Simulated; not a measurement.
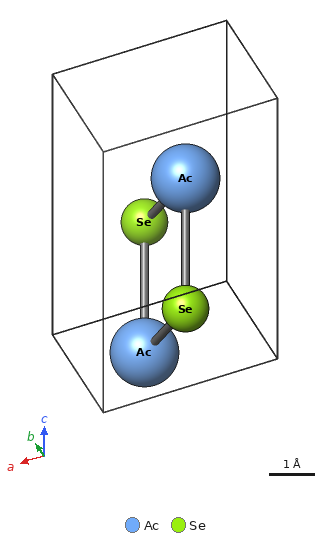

Figure 1. The structure as given in the input (ball-and-stick view of the cell of the calculation, seen at an oblique angle). Near neighbours in the crystal (not all of them lie inside the picture): Ac has 5 Se at 3.04 to 3.09 Å; Se has 5 Ac at 3.04 to 3.09 Å.

AcSe: geometry relaxation

System: AcSe (P6₃/mmc, 4 atoms in the cell).
Method: DFT PBEsol, scalar-relativistic, plane waves, PAW, no spin polarisation.

The structure was built on a prototype by a generator; it need not be a known phase. It belongs to a series of runs on one base structure; here: volume 37.211 Å³/atom.

## What the program printed
```
Engine: dft, aarch64-unknown-linux-gnu
Pseudopotentials: kind: paw
Pseudopotential: Ac, paw, valence charge 21, recommended cutoff 590 eV (normal), Ac.paw
Pseudopotential: Se, paw, valence charge 16, recommended cutoff 420 eV (normal), Se.paw
Functional definition: PBEsol
  exchange = pbesol_x
  correlation = pbesol_c
Crystal: 4 atoms, lattice volume = 148.846 Å³
Basis set: ecut = 600 eV, 4981 PW (Γ), exchange–correlation on 96×96×120 points (8 copies of the dense FFT grid, shifted against one another)
Bands: 45, of which v1, the nominal top of the filled ones, is band 37 counted from 1 (36 counted from 0)
Symmetry: 24 space group operations
Space group: P63/mmc (ITA 194), of the structure as read, at distance tolerance 5.3e-5 Å
k-points: 40 of 384
Non-local potential: Ac, projectors of the file, l = 0: 3, l = 1: 3, l = 2: 3, l = 3: 3
Non-local potential: Se, projectors of the file, l = 0: 2, l = 1: 2, l = 2: 3, l = 3: 1
PAW form: soft (Blöchl's): semilocal exchange-correlation on the pseudo side does not see the compensation charge
PAW frozen core: Ac, regenerated for the run's functional, and the local potential with it (the file was generated under x = pbe(κ = 0.804, μ = 0.2195149727645171), c = pbe(β = 0.06672455060314922))
PAW frozen core: Se, regenerated for the run's functional, and the local potential with it (the file was generated under x = pbe(κ = 0.804, μ = 0.2195149727645171), c = pbe(β = 0.06672455060314922))
PAW one-centre angular grid: Ac, 590 points (default); XC on 64 Gauss nodes
PAW one-centre angular grid: Se, 590 points (default); XC on 64 Gauss nodes
Initial density: superposition of atomic densities (chi_scale 0.1, normalization cell, long waves kept (reshape's long-wave potential 0.00 eV rms))
Initial wavefunctions: pseudopotential atomic-orbital guess
Functional: x = pbesol(κ = 0.804, μ = 0.12345679012345678), c = pbesol(β = 0.046)
SCF iter   1: F=—  HF=-42576.271364 eV  |F-HF|=—  |Δ(HF+E_count)|=         —  Δρ=6.47e-2  dr2=1.26e1  ethr=3.10e-3  ⟨swp⟩=16.4  Hψ=10820  notcnv=0  defer=7
preconditioner: auto → LDOS  [metal: Δε(μ)=0.023 eV  Ē_g=6.267 eV  σ=0.050 eV  W_gap=0.25  n_scr=28 (ndim 8)  ℏωp=12.9 eV  f_vac=0.069  D(μ)=5.64/eV (n_scr^D=52)  β→1.0]
SCF iter   2: F=—  HF=-42573.187282 eV  |F-HF|=—  |Δ(HF+E_count)|=    3.08e0  Δρ=4.83e-2  dr2=4.96e0  ethr=3.10e-3  ⟨swp⟩=6.2  Hψ=4943  notcnv=0  defer=88
SCF iter   3: F=—  HF=-42571.628148 eV  |F-HF|=—  |Δ(HF+E_count)|=    1.56e0  Δρ=1.15e-2  dr2=3.39e-1  ethr=3.10e-3  ⟨swp⟩=4.5  Hψ=3906  notcnv=0  defer=91
SCF iter   4: F=—  HF=-42571.562785 eV  |F-HF|=—  |Δ(HF+E_count)|=   6.54e-2  Δρ=5.37e-3  dr2=7.86e-2  ethr=4.58e-4  ⟨swp⟩=4.2  Hψ=3669  notcnv=0  defer=80
SCF iter   5: F=—  HF=-42571.543141 eV  |F-HF|=—  |Δ(HF+E_count)|=   1.96e-2  Δρ=1.91e-3  dr2=9.73e-3  ethr=1.06e-4  ⟨swp⟩=3.9  Hψ=3364  notcnv=0  defer=80
SCF iter   6: F=—  HF=-42571.542308 eV  |F-HF|=—  |Δ(HF+E_count)|=   8.33e-4  Δρ=3.88e-4  dr2=1.69e-4  ethr=1.31e-5  ⟨swp⟩=3.6  Hψ=3351  notcnv=0  defer=80
SCF iter   7: F=—  HF=-42571.542356 eV  |F-HF|=—  |Δ(HF+E_count)|=   4.83e-5  Δρ=1.06e-4  dr2=1.20e-5  ethr=2.29e-7  ⟨swp⟩=2.0  Hψ=3207  notcnv=0  defer=80
SCF iter   8: F=—  HF=-42571.542205 eV  |F-HF|=—  |Δ(HF+E_count)|=   1.52e-4  Δρ=2.38e-5  dr2=9.76e-7  ethr=1.62e-8  ⟨swp⟩=2.0  Hψ=3290  notcnv=0  defer=80
SCF iter   9: F=-42571.542205 eV  HF=-42571.542205 eV  |F-HF|=2.17e-9  |Δ(HF+E_count)|=   5.04e-8  Δρ=3.55e-6  dr2=1.87e-8  ethr=1.35e-10  ⟨swp⟩=19.6  Hψ=11607  notcnv=0
SCF 1 converged in 9 iterations: F = -42571.542205 eV  dr2 = 1.87e-8
  greatest PAW one-centre occupation: 1.000 electrons in one spin orbital (limit 2), on the Se atom at site 3 (counted from 0), in its partial waves of l = 2
relax step   1: F+E_penalty+E_count = -42571.54220468 eV  Δ(F+E_penalty+E_count) = +0.000e0 eV  max|allowed force component| = 6.661e-16 eV/Å  Δτ_max = 0.0000 Å  P = +0.027 GPa  Ω = 148.846 Å³  fix = [volume]  reactions: volume +0.027 GPa  (9 SCF iters, dr2 threshold 1.00e-7 eV, accepted)
Initial density: handed on by an earlier stage of this run
Initial wavefunctions: pseudopotential atomic-orbital guess (no wavefunctions were taken with the density)
iter 1 solved again at ethr=3.67e-8 eV; its pass at ethr=3.10e-3 eV (dr2=2.72e-5 eV) is discarded
SCF iter   1: F=—  HF=-42571.542371 eV  |F-HF|=—  |Δ(HF+E_count)|=         —  Δρ=3.48e-6  dr2=1.67e-8  ethr=3.67e-8  ⟨swp⟩=4.9  Hψ=14834  notcnv=0
preconditioner: auto → LDOS  [metal: Δε(μ)=0.014 eV  Ē_g=11.851 eV  σ=0.050 eV  W_gap=0.15  n_scr=28 (ndim 8)  ℏωp=16.7 eV  f_vac=0.128  D(μ)=4.81/eV (n_scr^D=28)  β→1.0]
SCF iter   2: F=—  HF=-42571.542205 eV  |F-HF|=—  |Δ(HF+E_count)|=   1.67e-4  Δρ=1.42e-6  dr2=3.64e-9  ethr=2.26e-11  ⟨swp⟩=3.1  Hψ=3849  notcnv=0
SCF iter   3: F=—  HF=-42571.542205 eV  |F-HF|=—  |Δ(HF+E_count)|=   2.66e-9  Δρ=9.04e-7  dr2=1.91e-9  ethr=4.91e-12  ⟨swp⟩=2.0  Hψ=2887  notcnv=0
SCF iter   4: F=—  HF=-42571.542205 eV  |F-HF|=—  |Δ(HF+E_count)|=  2.18e-11  Δρ=3.98e-7  dr2=3.21e-10  ethr=2.59e-12  ⟨swp⟩=2.0  Hψ=2887  notcnv=0
SCF iter   5: F=-42571.542205 eV  HF=-42571.542205 eV  |F-HF|=7.28e-12  |Δ(HF+E_count)|=  2.91e-11  Δρ=1.19e-7  dr2=2.94e-11  ethr=1.00e-12  ⟨swp⟩=8.5  Hψ=7890  notcnv=0
SCF 2 converged in 5 iterations: F = -42571.542205 eV  dr2 = 2.94e-11
relax step   2: F+E_penalty+E_count = -42571.54220469 eV  Δ(F+E_penalty+E_count) = -8.447e-9 eV  max|allowed force component| = 5.089e-16 eV/Å  Δτ_max = 0.0000 Å  P = +0.027 GPa  Ω = 148.846 Å³  fix = [volume]  reactions: volume +0.027 GPa  stress off target by 3.40e-2 GPa on what of the cell is left free  SCF on the basis re-selected at this cell (its energy is not comparable with the rows above)  (5 SCF iters)
```

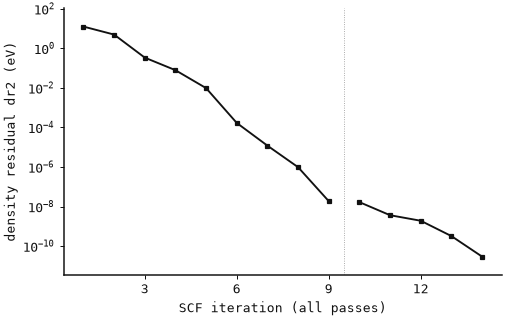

Figure 2. Convergence of the self-consistent field: density residual dr2 against the SCF iteration. The dotted lines part the SCF passes of the relaxation: geometry steps, rejected trials and re-solves on a re-selected basis. The passes take 9 and 5 iterations.

```
basis re-selected at this cell: Δ(F+E_penalty+E_count) = -8.447e-9 eV, ΔP = -0.000 GPa vs the last step (what re-selecting the basis moved, of the pressure what is left beyond the Pulay correction that the steps carried, after the strain that the cell walked since its last selection, with what the two solves' SCF thresholds leave and, on support functions, any second-order correction that the steps lacked; it is no measure of the basis error at this ecutwfc). This SCF's stress stands 3.40e-2 GPa from its target on what of the cell is left free (relax.cell.stress_tol is 1.00e-1 GPa) and its largest allowed force component is 5.09e-16 eV/Å (relax.f_tol is 1.00e-2 eV/Å): within both
SCF converged after 5 iterations
Free energy (F): -42571.542205 eV
Harris-Foulkes:  -42571.542205 eV  (|F-HF|=7.28e-12)
Internal energy: -42571.536194 eV  (E = F + TS)
E sigma→0 (E₀):  -42571.539199 eV
Entropy (-TS):   -0.006011 eV (-1.503 meV/atom)
Fermi energy:    10.802451 eV
--- Per-component energies (eV) ---
  E_band       = -2112.258370
  E_kinetic    = 1034.658227
  E_local      = -12917.134246  (includes V_loc(G=0)·N_el)
  E_nonlocal   = 81.665636
  E_hartree    = 5386.516248
  E_xc         = -1435.872764
  E_vxc        = -646.159188  (∫ρ·V_xc dr)
  E_paw        = -26693.614904  (= ΣΔE_a)
  E_vpaw       = -438.322019  (= ΣTr[D̂ρ^β])
  E_aug_tail   = 0.001215  (compensation charges beyond the density's cutoff)
  E_ewald      = -8030.248126
  E_core_change = 2.492519  (= ΣΔE_core)
  E_smearing   = -0.006011  (= −TS)
  E_closure    = 0.000000  (closes the sum)
  Σ components = -42571.542205   (vs F -42571.542205, Δ=0.00e0)
--- Forces (eV/Å), atoms counted from 1 ---
  atom   1  Ac    -0.00000000    -0.00000000     0.00000000
  atom   2  Ac     0.00000000     0.00000000    -0.00000000
  atom   3  Se    -0.00000000    -0.00000000     0.00000000
  atom   4  Se     0.00000000     0.00000000    -0.00000000
  max |Σ_I F_I| component: 3.70e-17 eV/Å
--- Stress (GPa, compression-positive) ---
        0.010348       0.000000       0.000000
        0.000000       0.010348       0.000000
        0.000000       0.000000       0.061418
  P = ⅓ Tr σ = 0.0274 GPa (0.274 kbar)
--- Band table (eV; the first three rows and the last of 40) ---
  k-point 0: bands = ["-64.3313", "-64.3313", "-64.3313", "-64.3313", "-64.3185", "-64.3185", "-64.3165", "-64.3165", "-64.3164", "-64.3164", "-37.7027", "-37.7025", "-37.6965", "-37.6965", "-37.6965", "-37.6965", "-37.6931", "-37.6931", "-37.6930", "-37.6930", "-25.2195", "-25.1812", "-5.3822", "-5.1303", "-5.1303", "-4.9052", "-4.9052", "-4.8037", "-3.3076", "-3.1545", "6.5068", "6.5068", "6.7160", "6.7160", "7.5450", "7.7163", "9.9307", "10.6864", "10.6864", "12.2801", "12.8394", "12.9288", "12.9288", "14.0035", "14.5059"]
  k-point 1: bands = ["-64.3313", "-64.3313", "-64.3313", "-64.3313", "-64.3185", "-64.3185", "-64.3165", "-64.3165", "-64.3164", "-64.3164", "-37.7027", "-37.7025", "-37.6965", "-37.6965", "-37.6965", "-37.6965", "-37.6931", "-37.6931", "-37.6930", "-37.6930", "-25.2169", "-25.1838", "-5.4320", "-5.1152", "-5.1152", "-4.9815", "-4.9202", "-4.9202", "-3.0721", "-2.9990", "6.4791", "6.4791", "6.6649", "6.6649", "7.1243", "7.1261", "10.1522", "10.9508", "10.9508", "12.3754", "13.0539", "13.1221", "13.1221", "14.5013", "14.5394"]
  k-point 2: bands = ["-64.3313", "-64.3313", "-64.3313", "-64.3313", "-64.3185", "-64.3185", "-64.3165", "-64.3165", "-64.3164", "-64.3164", "-37.7026", "-37.7026", "-37.6965", "-37.6965", "-37.6965", "-37.6965", "-37.6931", "-37.6931", "-37.6930", "-37.6930", "-25.2100", "-25.1908", "-5.4969", "-5.2712", "-5.0739", "-5.0739", "-4.9613", "-4.9613", "-2.6863", "-2.6822", "6.2850", "6.3721", "6.4414", "6.4414", "6.5533", "6.5533", "10.5290", "11.6601", "11.6725", "11.6725", "13.6122", "13.6122", "13.8367", "13.8367", "14.5617"]
  k-point 39: bands = ["-64.3313", "-64.3313", "-64.3313", "-64.3313", "-64.3185", "-64.3185", "-64.3165", "-64.3165", "-64.3165", "-64.3165", "-37.7026", "-37.7026", "-37.6965", "-37.6965", "-37.6965", "-37.6965", "-37.6931", "-37.6931", "-37.6931", "-37.6931", "-25.1978", "-25.1978", "-5.9564", "-5.9564", "-5.0978", "-5.0978", "-4.8022", "-4.8022", "-1.9070", "-1.9070", "5.5013", "5.5013", "6.5890", "6.5890", "7.2728", "7.2728", "10.7402", "10.7402", "12.1968", "12.1968", "13.4799", "13.4799", "13.6948", "13.6948", "14.1814"]
--- Relaxed structure (1 steps of the walk, 1 accepted, 1 SCFs on fresh bases) ---
  F+E_penalty+E_count = -42571.54220469 eV   max|allowed force component| = 5.089e-16 eV/Å   (the final SCF, on the basis selected at the relaxed cell)
  cell:  # Å, volume = 148.8456 Å³
    - [5.271041315861458, 2.8867392211339073e-11, 0.0]
    - [-2.635520657955729, 4.564855683918944, 0.0]
    - [0.0, 0.0, 6.1860386124]
  atoms:
    - { symbol: Ac, position: [0.6666666666666665, 0.33333333333333326, 0.0626] }
    - { symbol: Ac, position: [0.33333333333333337, 0.6666666666666666, 0.5626] }
    - { symbol: Se, position: [0.6666666666666665, 0.33333333333333326, 0.5626] }
    - { symbol: Se, position: [0.33333333333333337, 0.6666666666666666, 0.0626] }
```

## Trajectory as extended XYZ (Å, eV, eV/Å), 2 frames, from step=1 to step=2
```
4
Lattice="5.2710 0.0000 0.0000 -2.6355 4.5649 0.0000 0.0000 0.0000 6.1860" Properties=species:S:1:pos:R:3:forces:R:3 step=1 energy=-42571.54220 pressure_GPa=0.03
Ac    2.6355    1.5216    0.3872    0.0000   0.0000   0.0000
Ac    0.0000    3.0432    3.4803    0.0000   0.0000   0.0000
Se    2.6355    1.5216    3.4803    0.0000   0.0000   0.0000
Se    0.0000    3.0432    0.3872    0.0000   0.0000   0.0000
4
Lattice="5.2710 0.0000 0.0000 -2.6355 4.5649 0.0000 0.0000 0.0000 6.1860" Properties=species:S:1:pos:R:3:forces:R:3 step=2 energy=-42571.54220 pressure_GPa=0.03
Ac    2.6355    1.5216    0.3872    0.0000   0.0000   0.0000
Ac    0.0000    3.0432    3.4803    0.0000   0.0000   0.0000
Se    2.6355    1.5216    3.4803    0.0000   0.0000   0.0000
Se    0.0000    3.0432    0.3872    0.0000   0.0000   0.0000
```

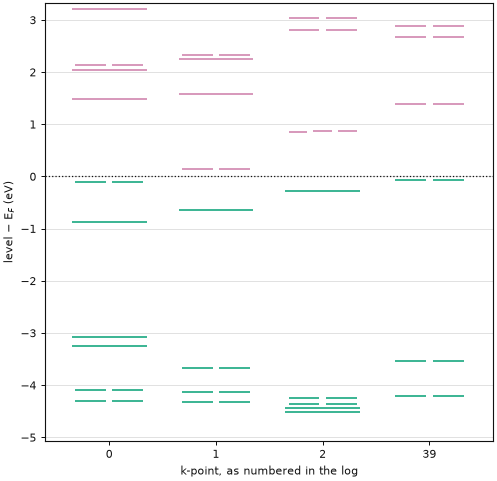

Figure 3. Kohn–Sham levels near the Fermi level (dotted) at the few k-points that the log prints; levels within 0.02 eV of each other stand side by side. The system is metallic on the full mesh.

This output came from the following input.

## Input
```yaml
crystal:
  lattice:
    - [5.2710413159, 0.0, 0.0]
    - [-2.635520658, 4.5648556839, 0.0]
    - [0.0, 0.0, 6.1860386124]
  atoms:
    - { symbol: Ac, position: [0.6666666667, 0.3333333333, 0.0626] }
    - { symbol: Ac, position: [0.3333333333, 0.6666666667, 0.5626] }
    - { symbol: Se, position: [0.6666666667, 0.3333333333, 0.5626] }
    - { symbol: Se, position: [0.3333333333, 0.6666666667, 0.0626] }
basis:
  ecutwfc: 600
  ecutrho_ratio: 5
kpoints:
  mp_grid: { grid: [8, 8, 6] }
hamiltonian:
  xc: pbesol
scf:
  occupations: { method: gaussian, width: 0.05 }
output:
  forces: true
  stress: true
  eigenvalues: true
relax:
  f_tol: 0.01
  max_steps: 40
  cell: { stress_tol: 0.1, fix: [volume] }
```

Run as:
```bash
dft run input.yaml --threads 4 --pin off --max-ram 4096MiB --backend cpu --events-out ev --progress --plain --runs-dir out
```

## Results in brief

- outcome: converged
- space group (tolerance 0.01 Å): P6₃/mmc (194)
- electrons treated: 74
- free energy: −42571.5422 eV
- Fermi energy: 10.802 eV
- gap on the k-point mesh: none (metallic)
- pressure: 0.03 GPa
- final volume: 148.85 Å³
- largest force (length of the vector) at the end: under 0.001 eV/Å
- final cell: a = 5.271 Å, b = 5.271 Å, c = 6.186 Å, α = 90.00°, β = 90.00°, γ = 120.00°
- hardware: 4 threads of Arm Neoverse N1, 16 GiB of memory available, shared host
- wall time: 39 s (CPU time 2.5 min)
- peak memory: 1 GiB

## Remarks

Spin–orbit coupling is left out, which matters for Ac.
